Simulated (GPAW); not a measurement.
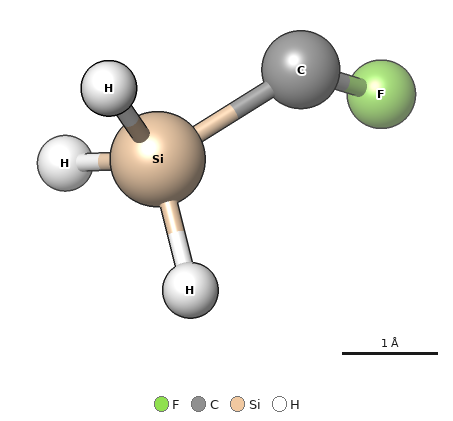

*The input geometry (ball-and-stick view, seen at a tilt).*

# Property calculation, with input and output: CH₃FSi

CH₃FSi, multiplicity 3, computed with PBE/real-space grid, UKS, scalar-relativistic datasets (GPAW 26.7.0).

The geometry comes from this level: GFN2-xTB.

The input (calc.py)
```python
import numpy as np
from ase.io import read
from ase.units import Debye
from gpaw import GPAW

# Geometry
system = read('gs.sdf')
system.center(vacuum=4.5)
system.set_initial_magnetic_moments([0.666667, 0.666667, 0.666667, 0.0, 0.0, 0.0])

# GPAW settings
calculator = GPAW(mode='fd',
                  h=0.18,
                  xc='PBE',
                  occupations={'name': 'fermi-dirac', 'width': 0.0, 'fixmagmom': True},
                  maxiter=150,
                  symmetry='off',
                  txt='-')
system.calc = calculator

energy = system.get_potential_energy()
print(f'Energy: {energy:.5f} eV')
forces = system.get_forces()
print('Forces (eV/Ang)')
for symbol, f in zip(system.symbols, forces):
    print(f'{symbol:2} {f[0]:9.4f} {f[1]:9.4f} {f[2]:9.4f}')
dipole = system.get_dipole_moment() / Debye
print(f'Dipole                  {np.linalg.norm(dipole):.3f} D')
print('Moments:', system.get_magnetic_moments().round(3))
```

File gs.sdf
```

     RDKit          3D

  6  5  0  0  0  0  0  0  0  0999 V2000
    0.2241   -1.9725    1.1874 F   0  0  0  0  0  0  0  0  0  0  0  0
    0.7168   -1.0617    0.3725 C   0  0  0  0  0  2  0  0  0  0  0  0
   -0.0929    0.4683   -0.2645 Si  0  0  0  0  0  4  0  0  0  0  0  0
   -1.2963    0.1389   -1.0406 H   0  0  0  0  0  0  0  0  0  0  0  0
    0.9336    1.0771   -1.0987 H   0  0  0  0  0  0  0  0  0  0  0  0
   -0.4854    1.3498    0.8438 H   0  0  0  0  0  0  0  0  0  0  0  0
  2  1  1  0
  3  2  1  0
  4  3  1  0
  5  3  1  0
  6  3  1  0
M  RAD  1   2   3
M  END
$$$$
```

Hardware: 1 thread of Intel Xeon @ 2.90GHz (Ice Lake), 64 GiB of memory available, shared host.

Launch command:
```bash
python3 -u calc.py | tee calc.out
```

Output
```
__  _  _
 | _ |_)|_||  |
 |__||  | ||/\| - 26.7.0

units:  Angstrom and eV
cores:  1
OpenMP: False

Versions:
  Python: 3.12.14
  ASE:    3.29.0
  Numpy:  2.5.5
  Scipy:  1.18.1
  Libxc:  7.0.0

        _gpaw.cpython-312-x86_64-linux-gnu.so

Input parameters:
  mode=FD(),
  h=0.18,
  maxiter=150,
  occupations=Occupations(name='fermi-dirac', width=0.0, fixmagmom=True),
  symmetry=Symmetry(point_group=False, time_reversal=False),
  xc=XC(name='PBE')

Diagonalizing LCAO Hamiltonian
Converting LCAO to fd mode
         .---------------------------.
        /|                           |
       / |                           |
      /  |                           |
     /   |                           |
    /    |                           |
   /     |                           |
  /      |                           |
 *       |                           |
 |       |         H                 |
 |       |                           |
 |       |         FSC               |
 |       |       H     H             |
 |       |                           |
 |       .---------------------------.
 |      /                           /
 |     /                           /
 |    /                           /
 |   /                           /
 |  /                           /
 | /                           /
 |/                           /
 *---------------------------*

Atoms  # Å, Bohr magnetons
|   | symbol |        x |        y |        z |    initial magnetic moments |
|---|--------|----------|----------|----------|-----------------------------|
| 0 |      F | 6.020400 | 4.500000 | 6.786100 | ( 0.0000,  0.0000,  0.6667) |
| 1 |      C | 6.513100 | 5.410800 | 5.971200 | ( 0.0000,  0.0000,  0.6667) |
| 2 |     Si | 5.703400 | 6.940800 | 5.334200 | ( 0.0000,  0.0000,  0.6667) |
| 3 |      H | 4.500000 | 6.611400 | 4.558100 | ( 0.0000,  0.0000,  0.0000) |
| 4 |      H | 6.729900 | 7.549600 | 4.500000 | ( 0.0000,  0.0000,  0.0000) |
| 5 |      H | 5.310900 | 7.822300 | 6.442500 | ( 0.0000,  0.0000,  0.0000) |

Unit cell  # Å
| periodic |         x |         y |         z |   lengths |    angles |
|----------|-----------|-----------|-----------|-----------|-----------|
|       no | 11.229900 |  0.000000 |  0.000000 | 11.229900 | 90.000000 |
|       no |  0.000000 | 12.322300 |  0.000000 | 12.322300 | 90.000000 |
|       no |  0.000000 |  0.000000 | 11.286100 | 11.286100 | 90.000000 |

Number of symmetries: 1
Symmetry operations  # r_c * U_cc + t_c -> r_c
|   | kind |            matrix            |
|---|------|------------------------------|
| 0 |  E   |  1, 0, 0,  0, 1, 0,  0, 0, 1 |

BZ-sampling:
  Number of BZ points: 1
  Number of IBZ points: 1

  Monkhorst-Pack size: [1, 1, 1]
  Monkhorst-Pack shift: [0, 0, 0]

K-points  # in reciprocal-cell coordinates
|   |                                coordinates |     weight |
|---|--------------------------------------------|------------|
| 0 | (  0.00000000,   0.00000000,   0.00000000) | 1.00000000 |

Uniform wave function grid shape: (np.int64(63), np.int64(67), np.int64(63))
Spin-components: 2 (collinear spins)
Bands:           15
Projectors:      24
Spin-degeneracy: 1
Datatype:        float64

  Storage: CPU
  Wave functions: 63_821_520 bytes (63_821_520 per core)

Parallelization:
  kpt:    1
  domain: 1
  band:   1

Density:
  Valence electrons: 18.0
  Components: 2
  Grid points: [64 68 64]
  Charge: 0.0  # |e|

Potential:
  Grid points: [64 68 64]

species:
  F:
    name:    Fluorine
    Z:       9.0
    valence: 7
    core:    2
    charge:  0.0  # [|e|]
    file:    F.PBE.gz
    compensation charges:
      type: gauss
      rc: 0.20  # [Å]
      lmax: 2
    cutoffs:
      filter: 1.14  # [Å]
      core: 0.74  # [Å]
    projectors
    | kind |    occ | energy [eV] | rcut [Å] |
    |------|--------|-------------|----------|
    |   2s |  2.000 |     -29.898 |    0.635 |
    |   2p |  5.000 |     -11.110 |    0.635 |
    |    s |        |      -2.687 |    0.635 |
    |    p |        |      16.102 |    0.635 |
    |    d |        |       0.000 |    0.635 |

    Using partial waves for F as LCAO basis

  C:
    name:    Carbon
    Z:       6.0
    valence: 4
    core:    2
    charge:  0.0  # [|e|]
    file:    C.PBE.gz
    compensation charges:
      type: gauss
      rc: 0.20  # [Å]
      lmax: 2
    cutoffs:
      filter: 1.14  # [Å]
      core: 1.14  # [Å]
    projectors
    | kind |    occ | energy [eV] | rcut [Å] |
    |------|--------|-------------|----------|
    |   2s |  2.000 |     -13.751 |    0.635 |
    |   2p |  2.000 |      -5.284 |    0.635 |
    |    s |        |      13.461 |    0.635 |
    |    p |        |      21.927 |    0.635 |
    |    d |        |       0.000 |    0.635 |

    Using partial waves for C as LCAO basis

  Si:
    name:    Silicon
    Z:       14.0
    valence: 4
    core:    10
    charge:  0.0  # [|e|]
    file:    Si.PBE.gz
    compensation charges:
      type: gauss
      rc: 0.33  # [Å]
      lmax: 2
    cutoffs:
      filter: 1.86  # [Å]
      core: 2.06  # [Å]
    projectors
    | kind |    occ | energy [eV] | rcut [Å] |
    |------|--------|-------------|----------|
    |   3s |  2.000 |     -10.812 |    1.058 |
    |   3p |  2.000 |      -4.081 |    1.058 |
    |    s |        |      16.399 |    1.058 |
    |    p |        |      23.130 |    1.058 |
    |    d |        |       0.000 |    1.058 |

    Using partial waves for Si as LCAO basis

  H:
    name:    Hydrogen
    Z:       1.0
    valence: 1
    core:    0
    charge:  0.0  # [|e|]
    file:    H.PBE.gz
    compensation charges:
      type: gauss
      rc: 0.15  # [Å]
      lmax: 2
    cutoffs:
      filter: 0.85  # [Å]
      core: 0.53  # [Å]
    projectors
    | kind |    occ | energy [eV] | rcut [Å] |
    |------|--------|-------------|----------|
    |   1s |  1.000 |      -6.494 |    0.476 |
    |    s |        |      20.717 |    0.476 |
    |    p |        |       0.000 |    0.476 |

    Using partial waves for H as LCAO basis

Reference energy: -11665.523638  # eV

eigensolver:
  PPCG
  Converge bands: occupied
  niter=2

density mixing:
  MSR1-Mixer
  Pratt-step length: 0.05
  Maximum mixing coefficient: 0.75
  Old densities: 10
  SVD Regularization: 0.005
  Good broyden scale: 1.0
  Trust region scale: 1.0
  Backstep threshold: 4.0
  History deletion threshold: 6.0
  Fourier metric: weight=20.0, sigma=0.015

occupation numbers:
  Fixed magnetic moment: 2.000
  # Zero width

FastPoissonSolver using
    Stencil: 6*3+1=19 point O(h^6) finite-difference Laplacian
    FFT axes: []
    FST axes: [np.int64(0), np.int64(2), np.int64(1)]

xc functional:
  name: PBE with 2 nearest neighbor stencil
interpolation: tri-quintic # 5. degree polynomial

Initialization done in: 4.100 s

convergence criteria:
- Maximum [total energy] change in last 3 cyles: 0.0005 eV / valence electron
- Maximum integral of absolute [dens]ity change: 0.0001 electrons / valence electron
- Maximum integral of absolute [eigenst]ate change: 4e-08 eV^2 / valence electron
maximum number of iterations: 150

SCF iterations
|iter     |     time |      energy | eigst |  dens |  magmom |
|---------|----------|-------------|-------|-------|---------|
|iter:   1| 00:00:06 |  -25.359610 | +1.13 |       |  +1.9918|
|iter:   2| 00:00:10 |  -25.326413 | -0.14 | -0.58 |  +1.9922|
|iter:   3| 00:00:14 |  -24.742731 | +0.13 | -0.60 |  +1.9980|
|iter:   4| 00:00:18 |  -24.817015 | -0.69 | -1.20 |  +1.9993|
|iter:   5| 00:00:23 |  -24.833733 | -1.37 | -1.54 |  +1.9997|
|iter:   6| 00:00:26 |  -24.839979 | -1.89 | -1.82 |  +2.0000|
|iter:   7| 00:00:31 |  -24.841198c| -2.56 | -2.29 |  +2.0000|
|iter:   8| 00:00:35 |  -24.841316c| -3.19 | -2.83 |  +2.0000|
|iter:   9| 00:00:39 |  -24.841331c| -4.04 | -3.20 |  +2.0000|
|iter:  10| 00:00:43 |  -24.841334c| -4.59 | -3.67 |  +2.0000|
|iter:  11| 00:00:46 |  -24.841335c| -5.34 | -4.05c|  +2.0000|
|iter:  12| 00:00:50 |  -24.841335c| -5.85 | -4.47c|  +2.0000|
|iter:  13| 00:00:54 |  -24.841335c| -6.71 | -4.95c|  +2.0000|
|iter:  14| 00:00:59 |  -24.841335c| -7.20 | -5.27c|  +2.0000|
|iter:  15| 00:01:02 |  -24.841335c| -7.52c| -5.62c|  +2.0000|

Converged in 15 steps
SCF loop duration: 58.123 s (3.875 s/step)
Energy contributions relative to reference atoms: (reference = -11665.523638)

Energy contributions:
  Kinetic:          31.499463
  Coulomb:         -31.470718
  Zero:              0.247359
  External:          0.000000
  Xc:              -25.117438
  Entropy:           0.000000
  Spinorbit:         0.000000
  ----------------------------
  Free energy:     -24.841335
  Extrapolated:    -24.841335

dipole moment: (-0.093388, 0.161448, -0.063804)  # |e|*Ang

Total magnetic moment: (0.000000, 0.000000, 2.000001)

Local magnetic moments
|        x |        y |         z |
|----------|----------|-----------|
| 0.000000 | 0.000000 |  0.171511 |  # F    0
| 0.000000 | 0.000000 |  0.536545 |  # C    1
| 0.000000 | 0.000000 |  0.066759 |  # Si   2
| 0.000000 | 0.000000 |  0.017781 |  # H    3
| 0.000000 | 0.000000 | -0.000969 |  # H    4
| 0.000000 | 0.000000 |  0.017693 |  # H    5

Fermi levels: -0.664, -8.754
Eigenvalues  # (at kpt = [0.000, 0.000, 0.000])
| band index |      eig [eV] | occ [0-1] |      eig [eV] | occ [0-1] |
|------------|---------------|-----------|---------------|-----------|
|          0 |       -32.004 |     1.000 |       -31.608 |     1.000 |
|          1 |       -16.984 |     1.000 |       -15.989 |     1.000 |
|          2 |       -14.261 |     1.000 |       -13.952 |     1.000 |
|          3 |       -12.215 |     1.000 |       -11.575 |     1.000 |
|          4 |       -12.186 |     1.000 |       -11.514 |     1.000 |
|          5 |       -11.056 |     1.000 |       -10.193 |     1.000 |
|          6 |        -8.970 |     1.000 |        -8.859 |     1.000 |
|          7 |        -8.957 |     1.000 |        -8.754 |     1.000 |
|          8 |        -6.030 |     1.000 |        -3.596 |     0.000 |
|          9 |        -5.087 |     1.000 |        -2.875 |     0.000 |
|         10 |        -0.664 |     0.000 |        -0.496 |     0.000 |
|         11 |        -0.375 |     0.000 |        -0.090 |     0.000 |
|         12 |        -0.021 |     0.000 |         0.231 |     0.000 |
|         13 |         0.406 |     0.000 |         0.646 |     0.000 |
|         14 |         0.524 |     0.000 |         0.723 |     0.000 |

Gap: 2.210 eV
Transition (v -> c):
  (s=1, k=0, n=9, [0.00, 0.00, 0.00]) -> (s=0, k=0, n=10, [0.00, 0.00, 0.00])
No difference between direct/indirect transitions
vacuum-level: 0.000  # V
Energy: -24.84134 eV

Forces  # eV/Ang
|        x |        y |        z |
|----------|----------|----------|
|  0.00580 | -0.38330 |  0.20848 |  # F    0
|  0.10049 | -0.02039 | -0.02577 |  # C    1
|  0.10556 | -0.29591 |  0.14447 |  # Si   2
| -0.43304 | -0.10112 | -0.33515 |  # H    3
|  0.38664 |  0.33465 | -0.38635 |  # H    4
| -0.12374 |  0.36896 |  0.39416 |  # H    5

Force computation time: 0.177  # s
Forces (eV/Ang)
F     0.0058   -0.3833    0.2085
C     0.1005   -0.0204   -0.0258
Si    0.1056   -0.2959    0.1445
H    -0.4330   -0.1011   -0.3351
H     0.3866    0.3346   -0.3863
H    -0.1237    0.3690    0.3942
Dipole                  0.947 D
Moments: [ 0.172  0.537  0.067  0.018 -0.001  0.018]
```

Results in brief

| quantity | value |
| --- | --- |
| outcome | converged |
| energy relative to the program's reference atoms | −24.8413 eV |
| largest force | 0.641 eV/Å |
| dipole moment | 0.95 D |
| wall time | 63 s |
| peak memory | 0.95 GiB |
